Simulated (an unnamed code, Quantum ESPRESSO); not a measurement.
# The work function of Be(0001), 4 layers, one monolayer of H on fcc sites, level by level, part 3 of 6

How much energy does it take to lift an electron out of Be(0001), 4 layers, one monolayer of H on fcc sites, and how far do the settings matter?

Quantum ESPRESSO 7.5; plane-wave DFT, PBE, GBRV ultrasoft pseudopotentials; geometry and cross-check by the unnamed code with PAW datasets.

So far. Step 4 (Electrostatic potential): The vacuum is flat to 0.1 meV/Å, so its level is well defined. Inside the slab the curve depends on the local part of the pseudopotentials; only the vacuum level has a meaning of its own. Step 5 (Valence density): The density integrates to 17.000 electrons, as the 17 of the input ask.

## 6. Projected density of states

projwfc.x splits the states by atom and orbital; the spilling says how much the atomic basis misses.

Contents of pdos.in:

```
&projwfc
  prefix = 'scf'
  outdir = './out'
  filpdos = 'pdos'
  Emin = -8.502
  Emax = 3.498
  DeltaE = 0.1
  ngauss = 0
  degauss = 0.01
/
```

On the command line:

```sh
$ OMP_NUM_THREADS=1 mpirun -n 2 projwfc.x -in pdos.in > pdos.out
```

The program printed:

```text
[banner, memory and clock lines left out]
Program PROJWFC v.7.5 starts

          URL

     ./out/scf.save/

     IMPORTANT: XC functional enforced from input :
     Exchange-correlation= PBE
                           (   1   4   3   4   0   0   0)
     Any further DFT definition will be discarded
     Please, verify this is what you really want

     negative rho (up, down):  1.241E-04 0.000E+00

     Adding external electric field

     Computed dipole along edir(3) :
        Dipole                0.0619 Ry au,          0.1574 Debye
        Dipole field          0.0010 Ry au,

        Potential amp.       -0.0922 Ry
        Total length         44.2335 bohr

     Gaussian broadening (read from input): ngauss,degauss=   0    0.010000

     Calling projwave ....

  Problem Sizes
  natomwfc =           21
  nbnd     =           13
  nkstot   =           74
  npwx     =         1676
  nkb      =           58

     Atomic states used for projection
     (read from pseudopotential files):

     state #   1: atom   1 (Be ), wfc  1 (l=0 m= 1)
     state #   2: atom   1 (Be ), wfc  2 (l=0 m= 1)
     state #   3: atom   1 (Be ), wfc  3 (l=1 m= 1)
     state #   4: atom   1 (Be ), wfc  3 (l=1 m= 2)
     state #   5: atom   1 (Be ), wfc  3 (l=1 m= 3)
     state #   6: atom   2 (Be ), wfc  1 (l=0 m= 1)
     state #   7: atom   2 (Be ), wfc  2 (l=0 m= 1)
     state #   8: atom   2 (Be ), wfc  3 (l=1 m= 1)
     state #   9: atom   2 (Be ), wfc  3 (l=1 m= 2)
     state #  10: atom   2 (Be ), wfc  3 (l=1 m= 3)
     state #  11: atom   3 (Be ), wfc  1 (l=0 m= 1)
     state #  12: atom   3 (Be ), wfc  2 (l=0 m= 1)
     state #  13: atom   3 (Be ), wfc  3 (l=1 m= 1)
     state #  14: atom   3 (Be ), wfc  3 (l=1 m= 2)
     state #  15: atom   3 (Be ), wfc  3 (l=1 m= 3)
     state #  16: atom   4 (Be ), wfc  1 (l=0 m= 1)
     state #  17: atom   4 (Be ), wfc  2 (l=0 m= 1)
     state #  18: atom   4 (Be ), wfc  3 (l=1 m= 1)
     state #  19: atom   4 (Be ), wfc  3 (l=1 m= 2)
     state #  20: atom   4 (Be ), wfc  3 (l=1 m= 3)
     state #  21: atom   5 (H  ), wfc  1 (l=0 m= 1)

[... projections of each state ...]
Lowdin Charges:

     Atom #   1: total charge =   3.9764, s =  2.4002,
     Atom #   1: total charge =   3.9764, p =  1.5762, pz=  0.4000, px=  0.5881, py=  0.5881,
     Atom #   2: total charge =   3.9968, s =  2.3277,
     Atom #   2: total charge =   3.9968, p =  1.6690, pz=  0.5579, px=  0.5556, py=  0.5556,
     Atom #   3: total charge =   4.0201, s =  2.3404,
     Atom #   3: total charge =   4.0201, p =  1.6797, pz=  0.5983, px=  0.5407, py=  0.5407,
     Atom #   4: total charge =   4.0078, s =  2.3723,
     Atom #   4: total charge =   4.0078, p =  1.6356, pz=  0.5455, px=  0.5450, py=  0.5450,
     Atom #   5: total charge =   0.9291, s =  0.9291,
     Atom #   5: total charge =   0.9291, p =  0.0000, pz=  0.0000, px=  0.0000, py=  0.0000,
     Spilling Parameter:   0.0041
```

This step gave:

```
spilling of the projection : 0.0041
```

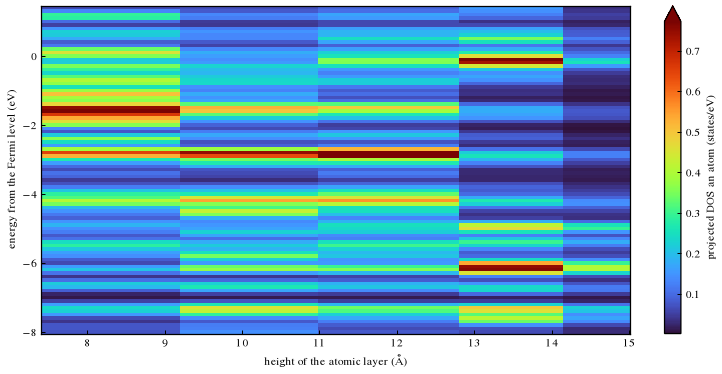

Projected DOS an atom over height of the atomic layer and energy from the Fermi level. Columns are the atomic layers from the bottom up.

The atomic orbitals miss 0.4 % of the occupied states; for empty states the projections can miss much more.

## 7. Ground state: open boundaries by the effective screening medium

The effective screening medium with bc1 puts vacuum on both sides and removes the images along the normal. The slab must sit about z = 0, symmetry is kept, and the .esm1 file holds the planar potential.

Contents of esm.in:

```
&control
  prefix = 'esm'
  outdir = './out'
  pseudo_dir = './pseudo'
  calculation = 'scf'
  tprnfor = .true.
/
&system
  ibrav = 0
  nat = 5
  ntyp = 2
  ecutwfc = 40
  ecutrho = 200
  occupations = 'smearing'
  smearing = 'mv'
  degauss = 0.02
  assume_isolated = 'esm'
  esm_bc = 'bc1'
/
&electrons
  conv_thr = 1e-07
  mixing_beta = 0.4
  electron_maxstep = 120
  mixing_mode = 'local-TF'
/
ATOMIC_SPECIES
  Be  9.0122  be_pbe_v1.4.uspp.F.UPF
  H   1.0080  h_pbe_v1.4.uspp.F.UPF
CELL_PARAMETERS angstrom
  2.29000000001942 0.00000000000000 0.00000000000000
  1.14500000000971 1.98319817468318 0.00000000000000
  0.00000000000000 0.00000000000000 24.38264500000000
ATOMIC_POSITIONS crystal
  Be  0.666666666667 0.666666666667 -0.128782815882
  Be  -0.000000000000 -0.000000000000 -0.055197074882
  Be  0.666666666667 0.666666666667 0.018034385927
  Be  -0.000000000000 -0.000000000000 0.093354269261
  H   0.333333333333 0.333333333333 0.128782815882
K_POINTS automatic
  12 12 1 0 0 0
```

On the command line:

```sh
$ OMP_NUM_THREADS=1 mpirun -n 2 pw.x -nk 2 -in esm.in > esm.out
```

The program printed:

```text
[banner, memory and clock lines left out]
Program PWSCF v.7.5 starts
[citation notice left out]

[...]
Message from routine setup:
[...]
bravais-lattice index     =            0
     lattice parameter (alat)  =       4.3275  a.u.
     unit-cell volume          =     747.2725 (a.u.)^3
     number of atoms/cell      =            5
     number of atomic types    =            2
     number of electrons       =        17.00
     number of Kohn-Sham states=           13
     kinetic-energy cutoff     =      40.0000  Ry
     charge density cutoff     =     200.0000  Ry
     scf convergence threshold =      1.0E-07
     mixing beta               =       0.4000
     number of iterations used =            8  local-TF  mixing
     Exchange-correlation=  SLA  PW   PBX  PBC
                           (   1   4   3   4   0   0   0)

     Effective Screening Medium Method
     Boundary Conditions: Vacuum-Slab-Vacuum
     total charge in unit cell        =   0.0000
     grid points for fit at edges     =        4

[...]
PseudoPot. # 1 for Be read from file:
     ./pseudo/be_pbe_v1.4.uspp.F.UPF
     Pseudo is Ultrasoft, Zval =  4.0
     Generated by new atomic code, or converted to UPF format
     Using radial grid of  769 points,  6 beta functions with:
                l(1) =   0
                l(2) =   0
                l(3) =   0
                l(4) =   1
                l(5) =   1
                l(6) =   2
     Q(r) pseudized with 10 coefficients,  rinner =    1.000   1.000   1.000
                                                       1.000   1.000

     PseudoPot. # 2 for H  read from file:
     ./pseudo/h_pbe_v1.4.uspp.F.UPF
     Pseudo is Ultrasoft, Zval =  1.0
     Generated by new atomic code, or converted to UPF format
     Using radial grid of  615 points,  2 beta functions with:
                l(1) =   0
                l(2) =   0
     Q(r) pseudized with  8 coefficients,  rinner =    0.700

     atomic species   valence    mass     pseudopotential
     Be                4.00     9.01220     Be( 1.00)
     H                 1.00     1.00800     H ( 1.00)

      6 Sym. Ops. (no inversion) found

[...]
number of k points=    19  Marzari-Vanderbilt smearing, width (Ry)=  0.0200
[...]
Dense  grid:    35667 G-vectors     FFT dimensions: (  20,  20, 216)

     Smooth grid:    25427 G-vectors     FFT dimensions: (  18,  18, 192)

     Initial potential from superposition of free atoms

     starting charge      16.9994, renormalised to      17.0000

     negative rho (up, down):  1.005E-04 0.000E+00
     Starting wfcs are   21 randomized atomic wfcs

     Self-consistent Calculation

     iteration #  1     ecut=    40.00 Ry     beta= 0.40
     Davidson diagonalization with overlap
     c_bands:  1 eigenvalues not converged
     ethr =  1.00E-02,  avg # of iterations =  5.0

     Threshold (ethr) on eigenvalues was too large:
     Diagonalizing with lowered threshold

     Davidson diagonalization with overlap
     ethr =  8.30E-04,  avg # of iterations =  7.1

     negative rho (up, down):  6.078E-06 0.000E+00

     total energy              =    -114.09557115 Ry
     estimated scf accuracy    <       0.18746983 Ry

     iteration #  2     ecut=    40.00 Ry     beta= 0.40
[...]
negative rho (up, down):  6.058E-07 0.000E+00

[...]
total energy              =    -114.06647450 Ry
     estimated scf accuracy    <       0.12611834 Ry

     iteration #  3     ecut=    40.00 Ry     beta= 0.40
[...]
negative rho (up, down):  2.756E-06 0.000E+00

[...]
total energy              =    -114.07775987 Ry
     estimated scf accuracy    <       0.08134093 Ry

     iteration #  4     ecut=    40.00 Ry     beta= 0.40
[...]
c_bands:  1 eigenvalues not converged
[...]
negative rho (up, down):  5.994E-06 0.000E+00

[...]
total energy              =    -114.06658309 Ry
     estimated scf accuracy    <       0.16608802 Ry

     iteration #  5     ecut=    40.00 Ry     beta= 0.40
[...]
negative rho (up, down):  5.194E-06 0.000E+00

[...]
total energy              =    -114.07307591 Ry
     estimated scf accuracy    <       0.00931875 Ry

     iteration #  6     ecut=    40.00 Ry     beta= 0.40
[...]
c_bands:  2 eigenvalues not converged
     c_bands:  2 eigenvalues not converged
     c_bands:  1 eigenvalues not converged
     c_bands:  3 eigenvalues not converged
     c_bands:  3 eigenvalues not converged
     c_bands:  3 eigenvalues not converged
     c_bands:  2 eigenvalues not converged
[...]
negative rho (up, down):  2.903E-06 0.000E+00

[...]
total energy              =    -114.07574958 Ry
     estimated scf accuracy    <       0.01645543 Ry

[...]
iteration # 27     ecut=    40.00 Ry     beta= 0.40
[...]
negative rho (up, down):  2.216E-04 0.000E+00

[...]
total energy              =    -114.07160730 Ry
     estimated scf accuracy    <       0.00000108 Ry

     iteration # 28     ecut=    40.00 Ry     beta= 0.40
[...]
negative rho (up, down):  1.651E-04 0.000E+00

[...]
total energy              =    -114.07160453 Ry
     estimated scf accuracy    <       0.00000031 Ry

     iteration # 29     ecut=    40.00 Ry     beta= 0.40
[...]
negative rho (up, down):  1.411E-04 0.000E+00

[...]
total energy              =    -114.07160561 Ry
     estimated scf accuracy    <       0.00000016 Ry

     iteration # 30     ecut=    40.00 Ry     beta= 0.40
[...]
negative rho (up, down):  1.227E-04 0.000E+00

[...]
End of self-consistent calculation

          k = 0.0000 0.0000 0.0000 (  3291 PWs)   bands (ev):

  -104.6757-103.9909-103.8181-103.7699 -15.6861 -14.3311 -12.5056 -10.2061
    -7.1041  -2.0708  -0.8175  -0.2297   0.2243

          k = 0.0000 0.0962 0.0000 (  3259 PWs)   bands (ev):

  -104.6747-103.9899-103.8171-103.7690 -15.4904 -14.1322 -12.2992  -9.9801
    -6.8758  -1.8858  -0.5905   0.0092   0.4742

[...]
the Fermi energy is    -4.4611 ev

!    total energy              =    -114.07160581 Ry
     estimated scf accuracy    <       0.00000009 Ry
     smearing contrib. (-TS)   =      -0.00036594 Ry
     internal energy E=F+TS    =    -114.07123987 Ry

     The total energy is F=E-TS. E is the sum of the following terms:
     one-electron contribution =     994.49588106 Ry
     hartree contribution      =    -517.32853951 Ry
     xc contribution           =     -20.98302213 Ry
     ewald contribution        =    -570.25555929 Ry

     convergence has been achieved in  30 iterations

     Forces acting on atoms (cartesian axes, Ry/au):

     atom    1 type  1   force =     0.00000000    0.00000000   -0.00014736
     atom    2 type  1   force =     0.00000000    0.00000000    0.00133861
     atom    3 type  1   force =     0.00000000    0.00000000   -0.00029121
     atom    4 type  1   force =     0.00000000    0.00000000    0.00056654
     atom    5 type  2   force =     0.00000000    0.00000000    0.00009959

     Total force =     0.001493     Total SCF correction =     0.001236
     SCF correction compared to forces is large: reduce conv_thr to get better values

[...]
```

Numbers from this step:

```
free energy                                                    : -1552.0233 eV
Fermi energy                                                   : -4.461 eV
vacuum line at the lower end of the cell, over the Fermi level : 5.117 eV
vacuum line at the upper end of the cell, over the Fermi level : 3.805 eV
```

The potential energy, planar mean oscillates, so the rows of the table below give means over windows of 1 Å about each position, cut where the curve ends. Its maxima inside the range that stand out by 2 % of the span (Å: eV): -2.3: -1.17, -0.5: -1.53, 1.4: -1.22. Its minima: -3.2: -7.20, -1.4: -7.63, 0.5: -7.96, 2.5: -8.75.

Electrostatic potential energy of an electron; zero at the Fermi level. The potential energy, planar mean by z; means over each step:

| z (Å) | potential energy, planar mean (eV) |
| --- | --- |
| -12 | 5.12 |
| -11 | 5.12 |
| -10 | 5.12 |
| -9 | 5.12 |
| -8 | 5.12 |
| -7 | 5.12 |
| -6 | 5.09 |
| -5 | 4.68 |
| -4 | 0.0850 |
| -3 | -6.27 |
| -2 | -3.73 |
| -1 | -5.64 |
| 0 | -5.31 |
| 1 | -4.37 |
| 2 | -6.75 |
| 3 | -4.92 |
| 4 | 2.76 |
| 5 | 3.76 |
| 6 | 3.80 |
| 7 | 3.81 |
| 8 | 3.81 |
| 9 | 3.81 |
| 10 | 3.81 |
| 11 | 3.81 |
| 12 | 3.81 |

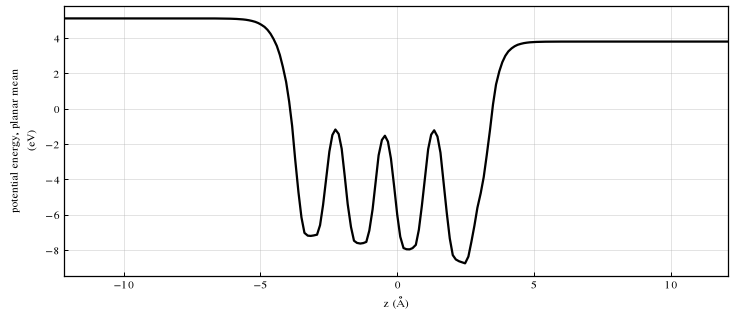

Potential energy, planar mean against z.

The vacuum levels are read from the outermost 0.7 Å of the cell on either side.

The run needed 30 iterations to bring the estimated error under 1e-07 Ry; the largest force on any atom, held or free, is 0.03 eV/Å.

The upper level is 3.805 eV against 3.810 eV from the periodic run.

(Part 3 of 6 ends here.)

[Logs are printed without paths, hosts, clocks, repeated set-up lines and the standing remarks that a program may print on its own settings, such as how far it seeks lower states.]

[Hosts, paths, dates, database ids (printed as entryN), source tags and the programs' standing remarks are cut or masked in the printed files.]

[Maps of the electrostatic potential energy from the unnamed code leave out the sawtooth potential of an applied field or a dipole correction, so their vacuum need not be flat; planar profiles and work functions include it.]
